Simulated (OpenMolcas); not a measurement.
**Excited-state calculation of SiS (part 1 of 2)**

- system: SiS (silylene, thioxo-), SMILES [Si-]#[S+]
- method: CASSCF/ANO-R1, sfX2C (OpenMolcas 26.06)

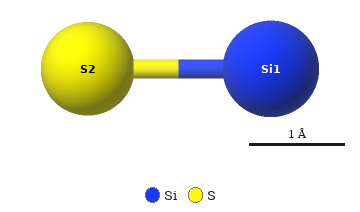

Figure 1. The structure (ball-and-stick view, seen on its broad side; atoms are numbered from 1 in the order of the input). Bond lengths as drawn: S–Si 1.93 Å.

### The input
```
&GATEWAY
  Coord=geom.xyz
  Basis=ANO-R1
  Group=NoSym
  RICD

&SEWARD

&RASSCF
  FileOrb=$CurrDir/step1.UnaOrb
  Spin=1
  Nactel=2 0 0
  Inactive=14
  Ras2=2
  CIRoot=3 3 1
  OrbListing=NoCore
  OrbAppear=Compact
```

### File geom.xyz
```
2

Si     0.000000     0.000000     0.000000
S      0.000000     0.000000     1.929321
```

Hardware: 1 thread of Intel Xeon @ 2.50GHz (Skylake/Cascade Lake), 189 GiB of memory available, shared host.

Launch command:
```bash
export MOLCAS_MEM=1860
pymolcas step2.input > step2.log
```

### Output
```
--- Start Module: gateway ---

                                              &GATEWAY

                       available to each process: 1.9 GB of memory, 1 thread

++    Symmetry information:
      ---------------------

                    Character Table for C1

                             E
                    a        1  x, y, xy, Rz, z, xz, Ry, yz, Rx, I
--

++    Basis set information:
      ----------------------

      Basis set label: SI.ANO-R...4S3P1D.

      Electronic valence basis set:
      ------------------
      Associated Effective Charge  14.000000 au
      Associated Actual Charge     14.000000 au
      Nuclear Model: Finite nucleus - Gaussian distribution
        Gaussian exponent, Xi/bohr**(-2):  4.34677E+08

      Shell  nPrim  nBasis  Cartesian Spherical Contaminant
         s      16       4        X
         p      11       3        X
         d       7       1                 X

      Basis set label: S.ANO-R...4S3P1D.

      Electronic valence basis set:
      ------------------
      Associated Effective Charge  16.000000 au
      Associated Actual Charge     16.000000 au
      Nuclear Model: Finite nucleus - Gaussian distribution
        Gaussian exponent, Xi/bohr**(-2):  4.04080E+08

      Shell  nPrim  nBasis  Cartesian Spherical Contaminant
         s      17       4        X
         p      11       3        X
         d       7       1                 X
--

++    Molecular structure info:
      -------------------------

                    ************************************************
                    **** Cartesian Coordinates / bohr, angstrom ****
                    ************************************************

     Center  Label                x              y              z                     x              y              z
        1      SI1              0.000000       0.000000       0.000000              0.000000       0.000000       0.000000
        2      S2               0.000000       0.000000       3.645888              0.000000       0.000000       1.929321
--

            Nuclear Potential Energy             61.43907373 au

--- Stop Module: gateway /rc=_RC_ALL_IS_WELL_ ---
--- Module gateway spent 2 seconds ---

--- Start Module: seward ---

                                              &SEWARD

                       available to each process: 1.9 GB of memory, 1 thread

               SEWARD will generate:
                  Multipole Moment integrals up to order  2
                  Kinetic Energy integrals
                  Nuclear Attraction integrals (finite nuclei - Gaussian type)
                  One-Electron Hamiltonian integrals
                  Velocity integrals
                  Relativistic X2C integrals
                  Orbital angular momentum around (  0.0000   0.0000   1.9444 )
                  Velocity quadrupole around (  0.0000   0.0000   1.9444 )
                  Atomic mean-field integrals
                  RI decomposed two-electron repulsion integrals stored Cholesky style
                   - acCD auxiliary basis
                   - CD Threshold:   1.00E-04

                   Integrals are discarded if absolute value <: 1.00E-14
                   Integral cutoff threshold is set to       <: 1.00E-16

            Nuclear Potential Energy             61.43907373 au

      Basis set specifications :
      Symmetry species         a
      Basis functions           36

--- Stop Module: seward /rc=_RC_ALL_IS_WELL_ ---
--- Module seward spent 2 seconds ---

--- Start Module: rasscf ---

                                              &RASSCF

                       available to each process: 1.9 GB of memory, 1 thread

      Header of the ONEINT file:
      --------------------------

      OrdInt status: non-squared

      Cartesian coordinates in angstrom:
      -----------------------------------------------------
      No.  Label        X            Y            Z
      -----------------------------------------------------
       1   SI1        0.00000000   0.00000000   0.00000000
       2   S2         0.00000000   0.00000000   1.92932100
      -----------------------------------------------------
      Nuclear repulsion energy =   61.43907373

++    Wave function specifications:
      -----------------------------

      Number of closed shell electrons          28
      Number of electrons in active shells       2
      Max number of holes in RAS1 space          0
      Max nr of electrons in RAS3 space          0
      Number of inactive orbitals               14
      Number of active orbitals                  2
      Number of secondary orbitals              20
      Spin quantum number                      0.0
      State symmetry                             1
--

++    Orbital specifications:
      -----------------------

      Symmetry species                           1
                                                 a
      Frozen orbitals                            0
      Inactive orbitals                         14
      Active orbitals                            2
      RAS1 orbitals                              0
      RAS2 orbitals                              2
      RAS3 orbitals                              0
      Secondary orbitals                        20
      Deleted orbitals                           0
      Number of basis functions                 36
--

++    CI expansion specifications:
      ----------------------------

      Number of CSFs                             3
      Number of spin combinations                3
      Number of determinants                     4
      Number of root(s) required                 3
      Root chosen for geometry opt.              3
      CI roots used                              1     2     3
      weights                                0.333 0.333 0.333
      highest root included in the CI            3
      max. size of the explicit Hamiltonian      3
--

++    Optimization specifications:
      ----------------------------

      RASSCF algorithm: LK RI/DF
      Maximum number of macro iterations       200
      Maximum number of SX iterations          100
      Threshold for RASSCF energy            1.000E-08
      Threshold for max MO rotation          1.000E-01
      Threshold for max BLB element          1.000E-04
      Level shift parameter                  5.000E-01
      Make Quasi-Newton update
--

      The MO-coefficients are taken from the file:
      step1.UnaOrb
      Title:UHF natural orbitals

      Total molecular charge    0.00

      ************************************************************************************************************************
      *                                            Wave function control section                                             *
      ************************************************************************************************************************

                                         RASSCF iterations: Energy and convergence statistics
                                         ----------------------------------------------------

          iter iter root      energy       change     param      element    value   shift minimum  type update hh:mm:ss
 Nr of preliminary CI iterations:   1
        1   1   10    0  -687.94575152    0.00E+00   7.22E-02   16  26 1  5.59E-02*  0.31   0.00    SX    NO    0:00:00
        2   1    9    0  -687.96452617   -1.88E-02*  7.00E-02   12  15 1 -4.99E-02*  0.31   0.00    SX    NO    0:00:00
        3   1    9    0  -687.97306345   -8.54E-03*  5.78E-02   12  15 1 -4.07E-02*  0.30   0.00    SX    NO    0:00:00
        4   1    9    0  -687.97871117   -5.65E-03*  4.89E-02   12  15 1 -3.41E-02*  0.30   0.00    SX    NO    0:00:00
        5   1    9    0  -687.98286855   -4.16E-03*  1.88E-01*  12  15 1 -2.84E-02*  0.30   2.50    QN   YES    0:00:00
        6   1    9    0  -687.99421228   -1.13E-02*  8.58E-02   13  15 1  1.87E-02*  0.29   1.58    LS   YES    0:00:00
        7   1    9    0  -687.99605093   -1.84E-03*  6.13E-02   13  15 1  2.10E-02*  0.29   1.27    QN   YES    0:00:00
        8   1    9    0  -687.99822028   -2.17E-03*  1.47E-01*  13  15 1  1.79E-02*  0.29   2.50    QN   YES    0:00:00
        9   1    9    0  -688.00231105   -4.09E-03*  1.08E-01*  13  15 1  1.15E-02*  0.29   1.97    LS   YES    0:00:00
       10   1    9    0  -688.00354556   -1.23E-03*  4.68E-02   14  17 1 -9.60E-03*  0.29   1.30    QN   YES    0:00:00
       11   1    9    0  -688.00465015   -1.10E-03* -5.83E-02   14  17 1 -1.12E-02*  0.30   2.02    QN   YES    0:00:00
       12   1    8    0  -688.00553701   -8.87E-04*  1.11E-02   14  17 1 -4.98E-03*  0.30   1.40    QN   YES    0:00:00
       13   1    8    0  -688.00573477   -1.98E-04*  5.84E-03   14  17 1 -2.38E-03*  0.30   1.34    QN   YES    0:00:00
       14   1    7    0  -688.00577992   -4.51E-05*  3.87E-03   13  19 1  1.16E-03*  0.30   1.43    QN   YES    0:00:00
       15   1    7    0  -688.00579281   -1.29E-05* -1.08E-03   16  18 1 -6.47E-04*  0.30   1.32    QN   YES    0:00:00
       16   1    7    0  -688.00579544   -2.64E-06* -5.98E-04   16  18 1 -2.88E-04*  0.30   1.37    QN   YES    0:00:00
       17   1    6    0  -688.00579615   -7.06E-07* -7.40E-04   14  15 1 -1.89E-04*  0.30   1.51    QN   YES    0:00:00
       18   1    6    0  -688.00579651   -3.58E-07*  1.26E-03   14  15 1 -1.84E-04*  0.30   1.88    QN   YES    0:00:00
       19   1    6    0  -688.00579690   -3.91E-07*  2.41E-03   14  15 1 -1.78E-04*  0.30   2.10    QN   YES    0:00:00
       20   1    6    0  -688.00579749   -5.93E-07*  4.99E-03   14  17 1  2.54E-04*  0.30   2.29    QN   YES    0:00:00
       21   1    7    0  -688.00579857   -1.08E-06*  9.54E-03   14  17 1  4.28E-04*  0.30   2.29    QN   YES    0:00:00
       22   1    7    0  -688.00580045   -1.88E-06* -1.45E-02   14  17 1  5.82E-04*  0.30   2.17    QN   YES    0:00:00
       23   1    7    0  -688.00580305   -2.60E-06* -1.37E-02   14  17 1  5.99E-04*  0.30   1.88    QN   YES    0:00:00
       24   1    7    0  -688.00580525   -2.20E-06* -5.22E-03   14  17 1  3.82E-04*  0.30   1.57    QN   YES    0:00:00
       25   1    6    0  -688.00580619   -9.39E-07*  5.48E-04   16  21 1  1.38E-04*  0.30   1.36    QN   YES    0:00:00
       26   1    6    0  -688.00580638   -1.91E-07* -7.24E-04   16  21 1  5.43E-05   0.30   1.28    QN   YES    0:00:00
       27   1    5    0  -688.00580641   -3.12E-08* -1.27E-04   14  17 1 -2.50E-05   0.30   1.43    QN   YES    0:00:00
       28   1    5    0  -688.00580642   -9.47E-09  -1.82E-04   13  19 1 -1.51E-05   0.30   1.43    QN   YES    0:00:00
      Convergence after 28 iterations
       29   1    5    0  -688.00580643   -2.70E-09  -1.82E-04   13  19 1 -5.70E-06   0.30   1.43    QN   YES    0:00:00

      ************************************************************************************************************************
                                                      Wave function printout:
                       occupation of active orbitals, and spin coupling of open shells (u,d: Spin up or down)
      ************************************************************************************************************************

      Note: transformation to natural orbitals
      has been made, which may change the order of the CSFs.

      printout of CI-coefficients larger than  0.05 for root  1
      energy=    -688.185569
      conf/sym  11     Coeff  Weight
             1  20   0.46458 0.21583
             2  ud   0.76064 0.57858
             3  02   0.45342 0.20559

      printout of CI-coefficients larger than  0.05 for root  2
      energy=    -688.006828
      conf/sym  11     Coeff  Weight
             1  20  -0.70707 0.49995
             3  02   0.70707 0.49994

      printout of CI-coefficients larger than  0.05 for root  3
      energy=    -687.825022
      conf/sym  11     Coeff  Weight
             1  20   0.53312 0.28422
             2  ud  -0.64909 0.42132
             3  02   0.54265 0.29447

      Natural orbitals and occupation numbers for root  1
      sym 1:   1.987554   0.012446

      Natural orbitals and occupation numbers for root  2
      sym 1:   1.000004   0.999996

      Natural orbitals and occupation numbers for root  3
      sym 1:   0.012446   1.987554

      ************************************************************************************************************************
      *                                                    Final results                                                     *
      ************************************************************************************************************************

++    Final optimization conditions:
      ------------------------------

      Average CI energy                            -688.00580643
      RASSCF energy for state  3                   -687.82502230
      Super-CI energy                                -0.00000000
      RASSCF energy change                           -0.00000000
      Max change in MO coefficients               1.224E-04
      Max non-diagonal density matrix element    -1.817E-04
      Maximum BLB matrix element                 -5.696E-06
      (orbital pair  13,  19 in symmetry   1)
      Norm of electronic gradient            9.224E-02
--

      Final state energy(ies):
      ------------------------
```

Cost: the OpenMolcas run behind this (2 atoms in its input) took 11 s (wall time) on one thread of Intel Xeon at 2.5 GHz (Skylake/Cascade Lake). The machine was shared with other jobs, which can slow a run.
